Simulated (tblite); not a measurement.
## Geometry relaxation, with input and output: C$_{2}$H$_{9}$PSSi$_{2}$

C$_{2}$H$_{9}$PSSi$_{2}$, SMILES C1CS[SiH2]P[SiH2]1, computed with GFN2-xTB geometry optimisation, gas phase (tblite 0.8.0).

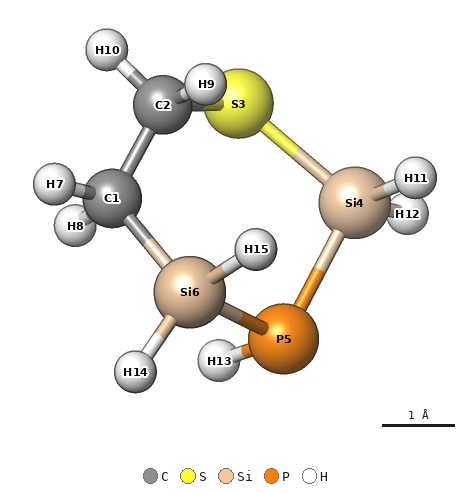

Fig. 1: The input geometry (ball-and-stick view, seen at a tilt; atoms are numbered from 1 in the order of the input).

## Summary

| quantity | value |
| --- | --- |
| outcome | converged |
| total energy | −493.0589 eV |
| hardware | 1 CPU thread, shared host |
| wall time | 2.4 s |
| peak memory | 0.18 GiB |

## Input file
```
{"job": {"kind": "relax", "xc": "GFN2-xTB", "basis": "xTB"}, "charge": 0, "multiplicity": 1}
C     -1.371300    -0.535600    -0.204300
C     -1.333900     0.966300    -0.128600
S      0.011800     1.711100    -1.084200
Si     1.940400     1.157300    -0.327500
P      1.812300    -1.067300    -0.145300
Si    -0.123500    -1.366400     0.910300
H     -2.371200    -0.844800     0.170100
H     -1.316000    -0.927500    -1.240900
H     -1.275900     1.313100     0.925900
H     -2.283700     1.336900    -0.569500
H      2.088500     1.621800     1.063300
H      3.023600     1.570200    -1.190600
H      1.582100    -1.522300    -1.513600
H     -0.406600    -2.780600     1.123100
H      0.018800    -0.624400     2.189800
```

The first line tells a small driver script what to run in tblite; the rest is the geometry in Å.

Launch command:
```bash
OMP_NUM_THREADS=1 python <driver script> task.json out
```

## The program's output
```
step      E/eV     max force
  0    -492.55828    1.595
  1    -492.69844    1.182
  2    -492.82256    0.916
  3    -492.87737    0.940
  4    -492.93887    0.491
  5    -492.95662    0.432
  6    -492.97228    0.361
  7    -492.98406    0.301
  8    -492.99392    0.243
  9    -493.00068    0.239
 10    -493.00513    0.187
 11    -493.00920    0.167
 12    -493.01297    0.157
 13    -493.01562    0.123
 14    -493.01738    0.106
 15    -493.01870    0.119
 16    -493.01993    0.091
 17    -493.02111    0.097
 18    -493.02215    0.092
 19    -493.02309    0.099
 20    -493.02410    0.107
 21    -493.02531    0.086
 22    -493.02671    0.105
 23    -493.02816    0.106
 24    -493.02963    0.099
 25    -493.03121    0.119
 26    -493.03302    0.125
 27    -493.03490    0.108
 28    -493.03647    0.099
 29    -493.03762    0.081
 30    -493.03862    0.088
 31    -493.03968    0.087
 32    -493.04083    0.116
 33    -493.04196    0.102
 34    -493.04305    0.089
 35    -493.04423    0.103
 36    -493.04557    0.109
 37    -493.04688    0.104
 38    -493.04784    0.071
 39    -493.04851    0.064
 40    -493.04915    0.070
 41    -493.05007    0.107
 42    -493.05140    0.129
 43    -493.05288    0.105
 44    -493.05402    0.071
 45    -493.05479    0.054
 46    -493.05537    0.052
 47    -493.05584    0.061
 48    -493.05620    0.044
 49    -493.05649    0.042
 50    -493.05676    0.044
 51    -493.05704    0.050
 52    -493.05727    0.045
 53    -493.05740    0.024
 54    -493.05747    0.018
 55    -493.05757    0.027
 56    -493.05768    0.035
 57    -493.05781    0.030
 58    -493.05790    0.019
 59    -493.05795    0.016
 60    -493.05799    0.018
 61    -493.05804    0.023
 62    -493.05812    0.026
 63    -493.05820    0.022
 64    -493.05827    0.024
 65    -493.05835    0.022
 66    -493.05842    0.024
 67    -493.05849    0.023
 68    -493.05853    0.014
 69    -493.05855    0.011
 70    -493.05858    0.020
 71    -493.05862    0.030
 72    -493.05868    0.032
 73    -493.05874    0.021
 74    -493.05877    0.014
 75    -493.05880    0.012
 76    -493.05882    0.017
 77    -493.05886    0.019
 78    -493.05888    0.012
 79    -493.05889    0.005
```

## Trajectory as extended XYZ (Å, eV, eV/Å), 14 of the 80 frames kept, from step=0 to step=79
```
15
Properties=species:S:1:pos:R:3:forces:R:3 step=0 energy=-492.55828
C    -1.3713   -0.5356   -0.2043   -1.3740  -0.8100  -0.0190
C    -1.3339    0.9663   -0.1286   -0.6450   0.1110   0.3960
S     0.0118    1.7111   -1.0842   -0.0190   1.0310  -0.7870
Si    1.9404    1.1573   -0.3275   -0.4630  -0.6550   0.5740
P     1.8123   -1.0673   -0.1453    1.0430  -0.9220  -0.7160
Si   -0.1235   -1.3664    0.9103    0.7820  -0.0630   0.2990
H    -2.3712   -0.8448    0.1701    0.2610   0.1780  -0.2920
H    -1.3160   -0.9275   -1.2409    0.0590   0.4680   0.4570
H    -1.2759    1.3131    0.9259   -0.0060  -0.1420  -0.6050
H    -2.2837    1.3369   -0.5695    0.7230   0.2430   0.1160
H     2.0885    1.6218    1.0633   -0.0030   0.0430  -0.2120
H     3.0236    1.5702   -1.1906   -0.1300   0.1080  -0.1800
H     1.5821   -1.5223   -1.5136   -0.1490   0.6500   1.2350
H    -0.4066   -2.7806    1.1231    0.0150  -0.0330  -0.0180
H     0.0188   -0.6244    2.1898   -0.0950  -0.2070  -0.2460
15
Properties=species:S:1:pos:R:3:forces:R:3 step=6 energy=-492.97228
C    -1.4055   -0.5580   -0.1771   -0.0080   0.1040  -0.1370
C    -1.3383    0.9637   -0.1435   -0.1090   0.0820   0.1100
S    -0.0009    1.7849   -1.1204    0.1110  -0.2040   0.0590
Si    1.8789    1.0747   -0.3122   -0.0660  -0.0930   0.1690
P     1.9667   -1.1658   -0.1194   -0.1380   0.0330  -0.0970
Si   -0.0385   -1.3795    0.8842   -0.0600   0.0440   0.0210
H    -2.4121   -0.8541    0.1574    0.3500   0.0890  -0.0080
H    -1.3200   -0.8840   -1.2148   -0.0300  -0.0520  -0.0400
H    -1.2636    1.3133    0.8858    0.0720   0.0890   0.0040
H    -2.2397    1.3975   -0.5805    0.0320  -0.0090  -0.0310
H     2.0774    1.6252    1.0362   -0.1080  -0.0340  -0.0850
H     2.9400    1.5649   -1.1845   -0.1910  -0.0210  -0.0900
H     1.5271   -1.4431   -1.4154    0.0200   0.0690   0.2570
H    -0.3907   -2.7804    1.1174    0.0840  -0.0200  -0.0630
H     0.0146   -0.6512    2.1648    0.0410  -0.0770  -0.0680
15
Properties=species:S:1:pos:R:3:forces:R:3 step=12 energy=-493.01297
C    -1.3821   -0.5393   -0.1946   -0.0580   0.0390   0.0310
C    -1.3374    0.9803   -0.1398    0.1040   0.0860  -0.0790
S     0.0138    1.7549   -1.1305    0.0070  -0.0690   0.0330
Si    1.8626    1.0371   -0.2840   -0.0240   0.1540  -0.0150
P     1.9717   -1.1849   -0.0906    0.0550  -0.0040   0.0920
Si   -0.0384   -1.3790    0.8734    0.0110  -0.0330   0.0470
H    -2.3643   -0.8430    0.1708   -0.0280  -0.0150   0.0120
H    -1.3235   -0.8754   -1.2329    0.0220   0.0720   0.0310
H    -1.2484    1.3417    0.8870    0.0080  -0.0210  -0.0800
H    -2.2323    1.4156   -0.5885    0.0130  -0.0350   0.0420
H     2.0427    1.6262    1.0418   -0.0510  -0.0090   0.0350
H     2.8570    1.5523   -1.2138   -0.0460  -0.0450  -0.0370
H     1.5093   -1.4195   -1.3658   -0.0110  -0.0670  -0.1090
H    -0.3609   -2.7868    1.0895    0.0050  -0.0490  -0.0600
H     0.0259   -0.6722    2.1562   -0.0070  -0.0040   0.0570
15
Properties=species:S:1:pos:R:3:forces:R:3 step=18 energy=-493.02215
C    -1.3791   -0.5302   -0.1851    0.0210  -0.0300   0.0110
C    -1.3259    0.9880   -0.1473   -0.0020   0.0070   0.0360
S     0.0201    1.7404   -1.1462   -0.0570   0.0270  -0.0550
Si    1.8554    1.0481   -0.2730    0.0140  -0.0220  -0.0480
P     1.9761   -1.1779   -0.0818   -0.0180  -0.0040   0.0610
Si   -0.0372   -1.3846    0.8822    0.0120  -0.0080  -0.0130
H    -2.3620   -0.8363    0.1764   -0.0280   0.0200   0.0060
H    -1.3169   -0.8526   -1.2257    0.0160  -0.0540  -0.0090
H    -1.2329    1.3536    0.8732    0.0370   0.0580   0.0610
H    -2.2277    1.4159   -0.5853   -0.0100   0.0140  -0.0210
H     2.0139    1.6279    1.0592   -0.0170   0.0160  -0.0020
H     2.8246    1.5377   -1.2399    0.0230   0.0060   0.0170
H     1.5148   -1.4331   -1.3590    0.0220  -0.0100  -0.0100
H    -0.3517   -2.8035    1.0575    0.0050   0.0330  -0.0370
H     0.0240   -0.6854    2.1732   -0.0160  -0.0550   0.0040
15
Properties=species:S:1:pos:R:3:forces:R:3 step=24 energy=-493.02963
C    -1.3780   -0.5202   -0.1679    0.0260   0.0070   0.0040
C    -1.3169    1.0015   -0.1386   -0.0090  -0.0380  -0.0480
S     0.0034    1.7321   -1.1823    0.0570   0.0060  -0.0290
Si    1.8372    1.0574   -0.2878    0.0270  -0.0680  -0.0110
P     1.9797   -1.1670   -0.0571   -0.0020   0.0500  -0.0400
Si   -0.0374   -1.3895    0.8858   -0.0350  -0.0030   0.0010
H    -2.3696   -0.8166    0.1803    0.0290   0.0030   0.0310
H    -1.3019   -0.8587   -1.2045   -0.0350   0.0490   0.0110
H    -1.1943    1.3918    0.8736   -0.0390  -0.0530  -0.0580
H    -2.2222    1.4200   -0.5792   -0.0370   0.0420   0.0820
H     1.9695    1.6357    1.0511   -0.0130   0.0290  -0.0670
H     2.8168    1.5286   -1.2532    0.0180   0.0260   0.0330
H     1.5449   -1.4545   -1.3409    0.0300   0.0090   0.0690
H    -0.3442   -2.8130    0.9992   -0.0180  -0.0360  -0.0100
H     0.0086   -0.7396    2.1996    0.0000  -0.0220   0.0310
15
Properties=species:S:1:pos:R:3:forces:R:3 step=30 energy=-493.03862
C    -1.3728   -0.5051   -0.1509   -0.0440   0.0250  -0.0310
C    -1.3069    1.0169   -0.1456    0.0040   0.0040   0.0260
S    -0.0049    1.7177   -1.2378   -0.0300  -0.0510   0.0270
Si    1.8229    1.0541   -0.3185   -0.0300   0.0800   0.0190
P     1.9858   -1.1486   -0.0160    0.0400  -0.0510  -0.0030
Si   -0.0441   -1.4030    0.8941   -0.0190   0.0100  -0.0220
H    -2.3651   -0.7903    0.2041    0.0160  -0.0130   0.0230
H    -1.3031   -0.8525   -1.1843   -0.0540   0.0190  -0.0210
H    -1.1550    1.4165    0.8575    0.0490  -0.0300   0.0080
H    -2.2310    1.4437   -0.5404    0.0480  -0.0240  -0.0330
H     1.9084    1.6643    1.0065    0.0070   0.0520   0.0070
H     2.8242    1.5335   -1.2528    0.0370   0.0160  -0.0260
H     1.5924   -1.4791   -1.2998    0.0000  -0.0160   0.0280
H    -0.3434   -2.8341    0.9200   -0.0210  -0.0140   0.0060
H    -0.0117   -0.8261    2.2422   -0.0020  -0.0100  -0.0060
15
Properties=species:S:1:pos:R:3:forces:R:3 step=36 energy=-493.04557
C    -1.3821   -0.4983   -0.1479   -0.0020  -0.0610   0.0260
C    -1.2959    1.0190   -0.1413    0.0330   0.0090  -0.0100
S    -0.0146    1.6862   -1.2732    0.0570   0.0020  -0.0200
Si    1.8202    1.0711   -0.3329    0.0280   0.0020   0.0150
P     2.0006   -1.1333    0.0167   -0.0660   0.0390   0.0780
Si   -0.0529   -1.4136    0.8825    0.0760  -0.0480   0.0150
H    -2.3627   -0.7803    0.2374   -0.0540   0.0130   0.0010
H    -1.3459   -0.8350   -1.1860   -0.0280  -0.0460  -0.0030
H    -1.1053    1.4137    0.8562   -0.0030   0.0180   0.0120
H    -2.2184    1.4554   -0.5250   -0.0080   0.0200   0.0330
H     1.8732    1.7231    0.9760    0.0100   0.0100  -0.0140
H     2.8413    1.5458   -1.2547   -0.0450  -0.0150   0.0100
H     1.6257   -1.5059   -1.2584    0.0160   0.0090  -0.0440
H    -0.3585   -2.8477    0.8714    0.0080   0.0460  -0.0120
H    -0.0291   -0.8922    2.2575   -0.0210   0.0020  -0.0860
15
Properties=species:S:1:pos:R:3:forces:R:3 step=43 energy=-493.05288
C    -1.4013   -0.4979   -0.1308   -0.0260   0.0070  -0.0100
C    -1.2681    1.0191   -0.1413   -0.0040  -0.0160   0.0000
S    -0.0119    1.6323   -1.3288   -0.0230   0.0200  -0.0420
Si    1.8156    1.0950   -0.3393    0.0430  -0.0930  -0.0150
P     2.0053   -1.1022    0.0834    0.0480   0.0800  -0.0100
Si   -0.0631   -1.4441    0.8623   -0.0790   0.0480  -0.0500
H    -2.3803   -0.7418    0.2847   -0.0150  -0.0050   0.0430
H    -1.4157   -0.8496   -1.1651    0.0020   0.0100   0.0020
H    -1.0225    1.4207    0.8416    0.0150  -0.0330   0.0320
H    -2.1944    1.4860   -0.4781    0.0020  -0.0130  -0.0260
H     1.8250    1.8107    0.9351    0.0290  -0.0070   0.0180
H     2.8376    1.5484   -1.2702   -0.0210  -0.0250   0.0220
H     1.7055   -1.5196   -1.1998    0.0260   0.0420  -0.0110
H    -0.3644   -2.8715    0.7750    0.0160  -0.0450  -0.0070
H    -0.0716   -0.9774    2.2493   -0.0140   0.0300   0.0560
15
Properties=species:S:1:pos:R:3:forces:R:3 step=49 energy=-493.05649
C    -1.4200   -0.5032   -0.1333    0.0150   0.0030   0.0070
C    -1.2649    1.0122   -0.1429   -0.0040  -0.0170   0.0030
S    -0.0070    1.6199   -1.3349   -0.0270  -0.0140   0.0210
Si    1.8216    1.0954   -0.3347   -0.0090   0.0050  -0.0070
P     2.0069   -1.0922    0.0976   -0.0090  -0.0050  -0.0220
Si   -0.0747   -1.4468    0.8508   -0.0090   0.0010   0.0060
H    -2.3938   -0.7336    0.3052    0.0220   0.0010  -0.0180
H    -1.4497   -0.8599   -1.1655   -0.0290   0.0260   0.0150
H    -1.0049    1.3976    0.8443   -0.0200   0.0020  -0.0300
H    -2.1875    1.4912   -0.4738    0.0200  -0.0020   0.0070
H     1.8439    1.8271    0.9311    0.0060  -0.0140   0.0060
H     2.8384    1.5428   -1.2707    0.0170  -0.0150  -0.0110
H     1.7349   -1.4946   -1.1980    0.0180   0.0140   0.0270
H    -0.3593   -2.8815    0.7649    0.0230   0.0290  -0.0010
H    -0.0882   -0.9663    2.2378   -0.0140  -0.0140  -0.0030
15
Properties=species:S:1:pos:R:3:forces:R:3 step=55 energy=-493.05757
C    -1.4258   -0.5006   -0.1273   -0.0120   0.0050  -0.0040
C    -1.2593    1.0120   -0.1422   -0.0100   0.0150   0.0020
S    -0.0131    1.6028   -1.3517    0.0260   0.0030   0.0080
Si    1.8174    1.0993   -0.3425   -0.0070   0.0260   0.0010
P     2.0085   -1.0787    0.1194    0.0070  -0.0120   0.0010
Si   -0.0793   -1.4505    0.8463    0.0110  -0.0060   0.0000
H    -2.3958   -0.7230    0.3214   -0.0050  -0.0040   0.0120
H    -1.4760   -0.8540   -1.1589    0.0030  -0.0060  -0.0070
H    -0.9845    1.4002    0.8388   -0.0090   0.0060   0.0060
H    -2.1802    1.4989   -0.4631   -0.0180   0.0010  -0.0020
H     1.8324    1.8412    0.9178    0.0030  -0.0040  -0.0030
H     2.8408    1.5340   -1.2771    0.0080  -0.0070  -0.0140
H     1.7675   -1.4912   -1.1775    0.0010  -0.0080   0.0100
H    -0.3488   -2.8843    0.7322    0.0090  -0.0020  -0.0010
H    -0.1083   -0.9980    2.2425   -0.0070  -0.0060  -0.0090
15
Properties=species:S:1:pos:R:3:forces:R:3 step=61 energy=-493.05804
C    -1.4300   -0.4987   -0.1262    0.0060  -0.0040   0.0030
C    -1.2624    1.0143   -0.1419    0.0040  -0.0020  -0.0020
S    -0.0115    1.6011   -1.3513   -0.0190   0.0110   0.0060
Si    1.8204    1.1035   -0.3443    0.0070  -0.0150   0.0040
P     2.0118   -1.0741    0.1262   -0.0020   0.0070   0.0200
Si   -0.0790   -1.4509    0.8414    0.0030   0.0030   0.0020
H    -2.3968   -0.7217    0.3298    0.0000   0.0040   0.0000
H    -1.4857   -0.8528   -1.1574   -0.0020   0.0010   0.0000
H    -0.9872    1.4030    0.8390   -0.0090   0.0010   0.0020
H    -2.1837    1.5015   -0.4626    0.0070  -0.0010  -0.0090
H     1.8350    1.8438    0.9166    0.0120   0.0070  -0.0070
H     2.8441    1.5256   -1.2855   -0.0090   0.0010   0.0030
H     1.7784   -1.4930   -1.1688    0.0000  -0.0110  -0.0120
H    -0.3390   -2.8859    0.7231   -0.0010  -0.0040  -0.0090
H    -0.1188   -1.0076    2.2399    0.0020   0.0010   0.0000
15
Properties=species:S:1:pos:R:3:forces:R:3 step=67 energy=-493.05849
C    -1.4311   -0.4970   -0.1245   -0.0030   0.0020   0.0010
C    -1.2656    1.0164   -0.1408   -0.0050  -0.0050   0.0000
S    -0.0133    1.6087   -1.3447    0.0110  -0.0040   0.0010
Si    1.8212    1.1022   -0.3453   -0.0010   0.0040  -0.0040
P     2.0146   -1.0719    0.1367   -0.0030  -0.0030  -0.0170
Si   -0.0788   -1.4527    0.8386   -0.0080   0.0000  -0.0040
H    -2.3956   -0.7184    0.3375   -0.0020  -0.0010  -0.0010
H    -1.4949   -0.8510   -1.1554    0.0090   0.0030   0.0030
H    -0.9994    1.4070    0.8419    0.0010  -0.0030  -0.0020
H    -2.1853    1.5015   -0.4694   -0.0070  -0.0070   0.0030
H     1.8480    1.8516    0.9096    0.0090   0.0020   0.0040
H     2.8409    1.5181   -1.2932   -0.0030   0.0010  -0.0050
H     1.7909   -1.5018   -1.1584    0.0070   0.0070   0.0210
H    -0.3293   -2.8888    0.7068   -0.0100   0.0080  -0.0030
H    -0.1268   -1.0160    2.2386    0.0050  -0.0040   0.0060
15
Properties=species:S:1:pos:R:3:forces:R:3 step=73 energy=-493.05874
C    -1.4349   -0.4949   -0.1205    0.0000  -0.0050  -0.0050
C    -1.2667    1.0175   -0.1402    0.0000   0.0020   0.0030
S    -0.0144    1.6052   -1.3470   -0.0040  -0.0020   0.0000
Si    1.8222    1.1052   -0.3483   -0.0030   0.0070   0.0020
P     2.0150   -1.0650    0.1505    0.0090   0.0060   0.0180
Si   -0.0821   -1.4549    0.8355    0.0040  -0.0030   0.0110
H    -2.3983   -0.7131    0.3453    0.0020  -0.0050  -0.0070
H    -1.5012   -0.8492   -1.1508   -0.0040  -0.0050  -0.0070
H    -0.9969    1.4090    0.8409   -0.0050   0.0060   0.0030
H    -2.1878    1.5005   -0.4678    0.0060   0.0110   0.0020
H     1.8563    1.8645    0.9009    0.0040  -0.0040  -0.0030
H     2.8381    1.5146   -1.3031   -0.0010  -0.0020  -0.0060
H     1.8108   -1.5068   -1.1416   -0.0030   0.0020  -0.0130
H    -0.3320   -2.8887    0.6834   -0.0070  -0.0040   0.0010
H    -0.1324   -1.0359    2.2409    0.0020  -0.0020   0.0020
15
Properties=species:S:1:pos:R:3:forces:R:3 step=79 energy=-493.05889
C    -1.4346   -0.4954   -0.1216    0.0000   0.0010   0.0000
C    -1.2697    1.0175   -0.1394    0.0010   0.0010   0.0000
S    -0.0148    1.6077   -1.3423   -0.0010   0.0030   0.0020
Si    1.8236    1.1060   -0.3481    0.0010  -0.0010   0.0000
P     2.0165   -1.0637    0.1538   -0.0050  -0.0010  -0.0010
Si   -0.0818   -1.4544    0.8368    0.0000   0.0000  -0.0010
H    -2.3985   -0.7167    0.3416    0.0000  -0.0030  -0.0010
H    -1.4991   -0.8495   -1.1524    0.0040   0.0020   0.0000
H    -1.0054    1.4100    0.8429    0.0030  -0.0030   0.0010
H    -2.1896    1.5006   -0.4703    0.0000   0.0000   0.0010
H     1.8687    1.8635    0.9016   -0.0010   0.0040  -0.0020
H     2.8345    1.5117   -1.3099   -0.0010  -0.0030  -0.0020
H     1.8127   -1.5050   -1.1393    0.0010   0.0010   0.0010
H    -0.3368   -2.8873    0.6820    0.0010  -0.0010   0.0030
H    -0.1301   -1.0369    2.2427   -0.0040  -0.0020   0.0000
```

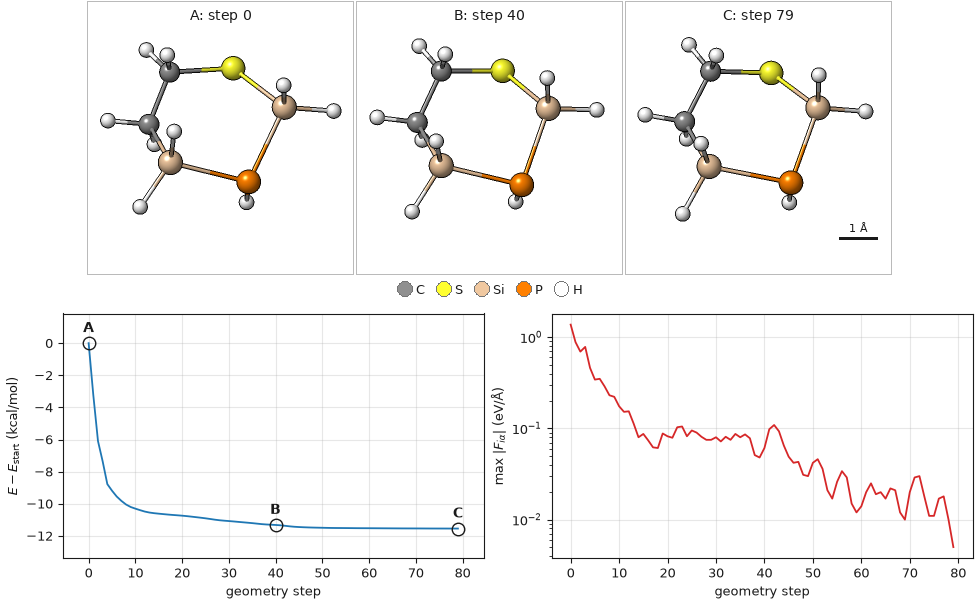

Fig. 2: Frames of the relaxation (ball-and-stick view, seen at a tilt) above the curves, on which the letters mark them (steps are counted from 0).

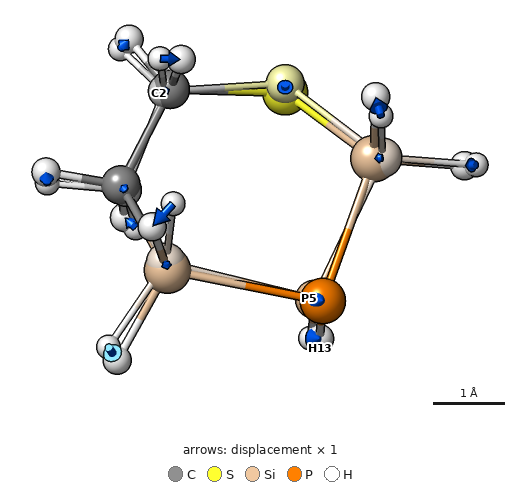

Fig. 3: Start (faint) and end (solid) with the displacements as blue arrows, at true length (ball-and-stick view, seen at a tilt). The two geometries are laid on each other by the best rigid fit. H14 moves most after the best rigid fit: 0.46 Å. By element the largest moves are H 0.46 Å, P 0.36 Å, S 0.28 Å, Si 0.13 Å, C 0.11 Å. Among the contacts that change: P5–H13 1.460 → 1.381 Å, C1–Si6 1.868 → 1.915 Å, C2–S3 1.811 → 1.836 Å, C1–H7 1.112 → 1.092 Å. Among the angles that change: C1–Si6–P5 103.8° → 114.9°, S3–Si4–P5 103.5° → 113.8°, C2–S3–Si4 112.1° → 101.9°. After 79 geometry steps the energy has fallen by 11.5 kcal/mol. Largest force component: 1.4 eV/Å at the start, 0.005 eV/Å at the end. (Atoms are counted from 1 in the order of the input.)

Hardware used: one thread of Intel Xeon at 2.5 GHz. The machine was shared with other jobs.
